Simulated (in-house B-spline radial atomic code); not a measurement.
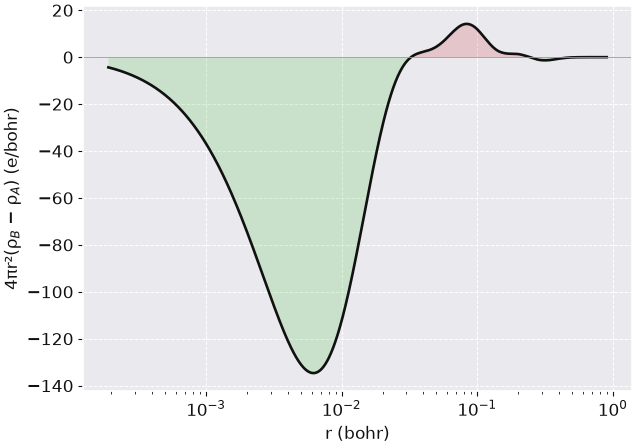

Two charge states of dubnium were computed: Db⁷²⁺ in 2s2 2p6 3s2 3p6 3d10 4s2 4p5 (open shells shared over both j by 2j + 1); Db⁷¹⁺ in [Ar] 3d9 4s2 4p5 (3d3/2: 4, 3d5/2: 5, 4p1/2: 1.6667, 4p3/2: 3.3333). Theory: Dirac-Hartree-Fock, average of configuration, Fermi nucleus, basis-set limit (computed with an in-house B-spline radial code).

The plot shows the radial density of run B less that of run A; on the logarithmic r axis, areas aren't charges.

Q: Assign A and B and describe the change of the density.

Answer: A is Db⁷¹⁺ in [Ar] 3d9 4s2 4p5 (3d3/2: 4, 3d5/2: 5, 4p1/2: 1.6667, 4p3/2: 3.3333); B is Db⁷²⁺ in 2s2 2p6 3s2 3p6 3d10 4s2 4p5 (open shells shared over both j by 2j + 1). B holds 1.0 electrons more than A where the difference is positive (most at r = 0.083 bohr) and 2.0 electrons fewer where it is negative (most at r = 0.0062 bohr), a net change of −1. The energy of B less that of A is 325.9 keV.

Time and hardware: of two timed runs behind this, the shorter needed 0.39 s of wall time and the longer 0.45 s, on one thread (processor not recorded).
